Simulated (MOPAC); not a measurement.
# PM7-HH run of CH5BF2Si (SMILES BC(F)[SiH2]F)

What is the vertical ionisation energy of CH5BF2Si at PM7-HH? 

The calculation is run with MOPAC 23.2.5.

5 further runs of the same task are left out: 1 that didn't finish, 4 set aside as unsound or not needed.

## 1. The molecule

CH5BF2Si has 10 atoms, charge 0, and is taken as a singlet. SMILES: `BC(F)[SiH2]F`. The shape was relaxed beforehand at PM7-HH. This is one conformer, not always the lowest.

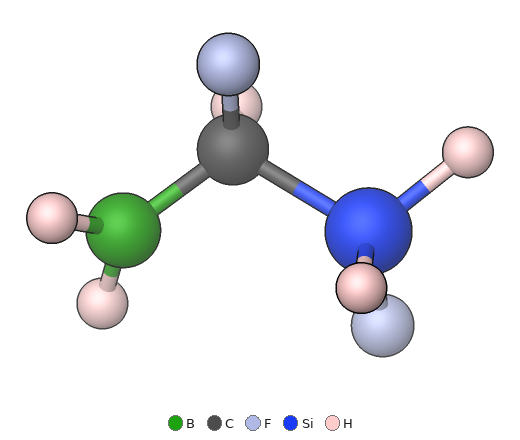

Viewed from a chosen angle; boron green, carbon dark grey, fluorine light blue, silicon blue, hydrogen pink.

## 2. Vibrational wavenumbers at PM7-HH

Input file input.mop:

```
PM7-HH FORCE THERMO(298,398,100) CHARGE=0 THREADS=1 AUX(PRECISION=6)
CH5BF2Si frequencies
BC(F)[SiH2]F
B     -0.203741 1    -1.025096 1    -1.152546 1
C     -0.244499 1    -0.648586 1     0.374950 1
F      0.665762 1    -1.380877 1     1.069194 1
Si     0.252486 1     1.126030 1     0.641160 1
F     -0.834484 1     2.022669 1    -0.061666 1
H     -0.989488 1    -0.614646 1    -1.935473 1
H      0.575514 1    -1.800357 1    -1.588709 1
H     -1.278179 1    -0.861308 1     0.801992 1
H      0.283213 1     1.419890 1     2.073566 1
H      1.567364 1     1.390464 1     0.057237 1
```

Started as:

```
$ mopac input.mop
```

input.out:

```text
MOPAC v23.2.5
PM7-HH CALCULATION RESULTS
[...]
           Empirical Formula: C H5 B F2 Si  =    10 atoms
      MOLECULAR POINT GROUP   :   C1
[...]
 DIPOLE           X         Y         Z       TOTAL
 POINT-CHG.    -0.204     0.964     0.299     1.030
 HYBRID         0.077    -0.651    -0.514     0.833
 SUM           -0.127     0.313    -0.215     0.400
          GRADIENT NORM =   0.09209
[...]
          ZERO POINT ENERGY      36.569 KCAL/MOL
[...]
 FREQUENCY            45.37         B  1 -- Si 4         +20.0% (864.1%)      5.5%
[...]
 FREQUENCY           163.29         B  1 -- Si 4         +21.2% (240.1%)     53.3%
[...]
 FREQUENCY          2317.29         Si 4 -- H 10         +50.6% ( 70.7%)     98.3%
[...]
 FREQUENCY          2593.98         C  2 -- H  8         +97.0% ( 99.4%)    100.0%
[...]
 FREQUENCY          2639.93         B  1 -- H  6         +64.2% ( 82.8%)     98.7%
[...]
 FREQUENCY          2648.79         B  1 -- H  7         +65.6% ( 80.5%)     97.7%
[...]
   TEMP. (K)   PARTITION FUNCTION   H.O.F.    ENTHALPY  HEAT CAPACITY ENTROPY
                                   KCAL/MOL   CAL/MOLE    CAL/K/MOL  CAL/K/MOL
 298.00  VIB.     0.3786D+02                  2558.4090    17.8763    15.8066
         ROT.     0.1389D+06                   888.2803     2.9808    26.5122
         INT.     0.5259D+07                  3446.6893    20.8571    42.3188
         TRA.     0.8803D+27                  1480.4672     4.9680    39.5295
         TOT.                     -143.234    4927.1565    25.8251    81.8483
 298.00  VIB.     0.3786D+02                  2558.4090    17.8763    15.8066
         ROT.     0.1389D+06                   888.2803     2.9808    26.5122
[...]
           FORCE CONSTANT IN CARTESIAN COORDINATES (Millidynes/A)
    ATOM   CHEMICAL       X               Y               Z
   NUMBER   SYMBOL  FORCE CONSTANT  FORCE CONSTANT  FORCE CONSTANT
      1       B        5.962106        5.817999        1.070505
      2       C        5.831773        8.513315        4.587490
      3       F        1.561391        7.631225        0.550927
      4      Si        5.090691        6.509398        4.677151
      5       F        0.764671        5.254534        0.351984
      6       H        1.460886        2.760352        0.180556
      7       H        1.439028        2.838469        0.130364
      8       H        0.929047        1.468071        2.690048
      9       H        3.054669        0.333818        0.276689
     10       H        0.653997        0.916478        2.104758
[...]
 * JOB ENDED NORMALLY *
[...]
```

It took 0.14 s on 1 thread of Intel Xeon 6975P-C (Granite Rapids), shared host.

## 3. The doublet cation: a single-point energy at PM7-HH

Input file run.mop:

```
PM7-HH DISP UHF 1SCF DOUBLET CHARGE=1 AUX(PRECISION=6) T=10M THREADS=1
CH5BF2Si charge 1

B     -0.203741 +1    -1.025096 +1    -1.152546 +1
C     -0.244499 +1    -0.648586 +1     0.374950 +1
F      0.665762 +1    -1.380877 +1     1.069194 +1
Si     0.252486 +1     1.126030 +1     0.641160 +1
F     -0.834484 +1     2.022669 +1    -0.061666 +1
H     -0.989488 +1    -0.614646 +1    -1.935473 +1
H      0.575514 +1    -1.800357 +1    -1.588709 +1
H     -1.278179 +1    -0.861308 +1     0.801992 +1
H      0.283213 +1     1.419890 +1     2.073566 +1
H      1.567364 +1     1.390464 +1     0.057237 +1
```

Started as:

```
$ mopac run.mop
```

run.out:

```text
MOPAC v23.2.5
PM7-HH CALCULATION RESULTS
[...]
           Empirical Formula: C H5 B F2 Si  =    10 atoms
      MOLECULAR POINT GROUP   :   C1
[...]
     SCF FIELD WAS ACHIEVED
[...]
                              SUM =        108.42019 KCAL/MOL = FINAL HEAT OF FORMATION
          TOTAL ENERGY            =      -1270.50921 EV
          ELECTRONIC ENERGY       =      -3271.81964 EV
          CORE-CORE REPULSION     =       2001.31043 EV
          COSMO AREA              =        125.61 SQUARE ANGSTROMS
          COSMO VOLUME            =        117.40 CUBIC ANGSTROMS
          IONIZATION POTENTIAL    =         17.335378 EV
          ALPHA SOMO LUMO (EV)    =        -17.335 -6.201
          BETA  SOMO LUMO (EV)    =        -17.372-10.465
          NO. OF ALPHA ELECTRONS  =         15
          NO. OF BETA  ELECTRONS  =         14
          MOLECULAR WEIGHT        =         93.9428         POINT GROUP:  C1
[...]
                             CARTESIAN COORDINATES
   1    B       -0.203741000    -1.025096000    -1.152546000
   2    C       -0.244499000    -0.648586000     0.374950000
   3    F        0.665762000    -1.380877000     1.069194000
   4   Si        0.252486000     1.126030000     0.641160000
   5    F       -0.834484000     2.022669000    -0.061666000
   6    H       -0.989488000    -0.614646000    -1.935473000
   7    H        0.575514000    -1.800357000    -1.588709000
   8    H       -1.278179000    -0.861308000     0.801992000
   9    H        0.283213000     1.419890000     2.073566000
  10    H        1.567364000     1.390464000     0.057237000
           Empirical Formula: C H5 B F2 Si  =    10 atoms
[...]
              NET ATOMIC CHARGES AND DIPOLE CONTRIBUTIONS
  ATOM NO.   TYPE          CHARGE      No. of ELECS.   s-Pop       p-Pop       d-Pop
    1          B           0.340500        2.6595     0.81908     1.84042
    2          C          -0.130925        4.1309     1.20071     2.93021
    3          F          -0.045302        7.0453     1.97018     5.07512
    4         Si           0.413316        3.5867     0.91422     2.45525     0.21721
    5          F          -0.276750        7.2767     1.92384     5.35291
    6          H           0.080315        0.9197     0.91969
    7          H           0.103360        0.8966     0.89664
    8          H           0.222662        0.7773     0.77734
    9          H           0.158438        0.8416     0.84156
   10          H           0.134386        0.8656     0.86561
 DIPOLE           X         Y         Z       TOTAL
 POINT-CHG.     1.106    -2.747    -1.523     3.330
 HYBRID        -1.093    -0.280     0.497     1.233
 SUM            0.014    -3.027    -1.027     3.196
[...]
                    (S**2)  =    0.753577
[...]
 * JOB ENDED NORMALLY *
[...]
```

It took 0.04 s on 1 thread of Intel Xeon 6975P-C (Granite Rapids), shared host.

## 4. What came out

At PM7-HH:

```
                                          quantity            value
                  run 2, PM7-HH: heat of formation  -143.2 kcal/mol
         run 2, PM7-HH: lowest harmonic wavenumber          45 cm⁻¹
        run 2, PM7-HH: highest harmonic wavenumber        2649 cm⁻¹
                  run 2, PM7-HH: zero-point energy     153.0 kJ/mol
                      doublet cation: total energy     -46.69035 Eh
        doublet cation: HOMO energy (over α and β)        -17.34 eV
                 doublet cation: dispersion energy     -1.63 kJ/mol
                 doublet cation: heat of formation   108.4 kcal/mol
                              doublet cation: ⟨S²⟩            0.754
vertical ionisation energy (to the doublet cation)        10.913 eV
```

What this shows: The vertical ionisation energy comes to 10.91 eV (1053 kJ/mol). All 24 modes (run 2, PM7-HH) are real, so the shape is a minimum at this level.
